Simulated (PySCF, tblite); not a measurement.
# C₅H₉AlO: geometry, infrared bands and NMR shifts

What infrared bands and NMR shifts should C₅H₉AlO (`C#[C][AlH][O]CCC`) show?

Computed with tblite 0.8.0 and PySCF 2.14.0, with density-fitted response routines of our own, on a single molecule in the gas phase. Atoms count from 0, in the outputs and in this text.

## 1. The molecule as given

16 atoms, charge 0, multiplicity 1; geometry from: force field or distance geometry start.

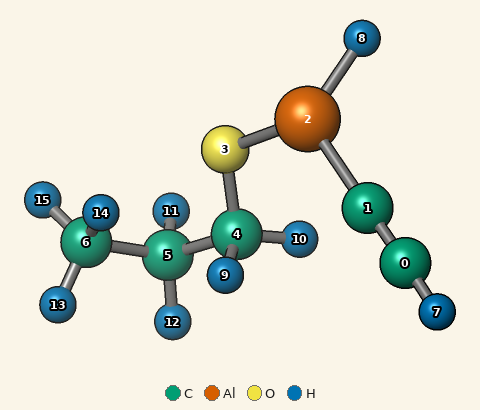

The starting geometry (carbon teal, aluminium orange, oxygen yellow, hydrogen blue), atoms numbered; sticks join atoms by distance.

## 2. Geometry optimisation with GFN2-xTB

What the job is given:

```
{"job": {"kind": "relax", "xc": "GFN2-xTB", "basis": "xTB"}, "charge": 0, "multiplicity": 1}
C      3.471100    -1.471300     1.138700
C      2.903500    -0.446700     0.793500
Al     2.027400     1.205000     0.270800
O      0.192000     1.155600    -0.007000
C     -0.218300    -0.192500    -0.184000
C     -1.721800    -0.164300    -0.404600
C     -2.319500     0.444600     0.844900
H      3.944700    -2.374300     1.445200
H      2.848900     2.153500    -0.741400
H     -0.066600    -0.756000     0.767200
H      0.340600    -0.586900    -1.042500
H     -1.945300     0.481700    -1.273700
H     -2.125700    -1.201600    -0.561800
H     -2.861800    -0.362800     1.384500
H     -1.484500     0.821000     1.475100
H     -2.992500     1.303700     0.618700
```

The run is started by

```bash
$ OMP_NUM_THREADS=1 python probes_run.py task.json out
```

The driver reads the jobs from task.json and runs them one after another.

**Question.** This job is followed by: GFN2-xTB harmonic vibrations, gas phase; GIAO PBE0/pcSseg-1 NMR shielding, non-relativistic, gas phase. What will the session give for the following? strongest single infrared mode (GFN2-xTB); zero-point energy (GFN2-xTB); ¹³C shifts against TMS (PBE0/pcSseg-1); ¹H shifts against TMS (PBE0/pcSseg-1, means over atoms taken as alike); ²⁷Al shifts against AlH4- (PBE0/pcSseg-1); ¹⁷O shifts against H2O (PBE0/pcSseg-1); surface potential, least and greatest.

The runs gave:

| quantity | value |
| --- | --- |
| strongest single infrared mode (GFN2-xTB) | 1875 cm⁻¹, 256 km/mol |
| zero-point energy (GFN2-xTB) | 76.5 kcal/mol |
| ¹³C shifts against TMS (PBE0/pcSseg-1) | 101.0, 96.4, 71.8, 31.1, 13.0 ppm |
| ¹H shifts against TMS (PBE0/pcSseg-1, means over atoms taken as alike) | 4.37, 4.06, 1.56, 1.55, 1.13 ppm |
| ²⁷Al shifts against AlH4- (PBE0/pcSseg-1) | 48.0 ppm |
| ¹⁷O shifts against H2O (PBE0/pcSseg-1) | 77.5 ppm |
| surface potential, least and greatest | -0.94 V and 2.59 V |

Over 121 steps the energy fell by 1.559 eV; of the close pairs, Al2–O3 changed most, 1.857 to 1.643 Å. The lowest mode is slightly imaginary (11i cm⁻¹), a soft motion within the noise of the Hessian, so the minimum is not strictly shown. The strongest single mode, at 1875 cm⁻¹, moves mainly H8. GFN2-xTB is a fitted tight-binding method: band positions and strengths are rough. Its intensities can rank the bands wrongly. The most deshielded hydrogen is H9, H10 (mean) (hydrogen on an sp3 CH2 bonded to O), at 4.37 ppm: its carbon carries O, an electronegative neighbour. At PBE0/pcSseg-1: The widest tensor belongs to C1: span 294 ppm, with a paramagnetic part of -164 ppm. By nearest atom (PBE0/pcSseg-1), the HOMO sits on O3 50 %; H8 11 % and the LUMO on Al2 40 %; C0, C1 about 15 % each.

Wall time with 16 atoms in the input: PBE0/pcSseg-1 NMR shielding in PySCF, 56 s, on one thread of Arm Neoverse N1. The times give a sense of scale. The hosts were shared, so the times are rough.
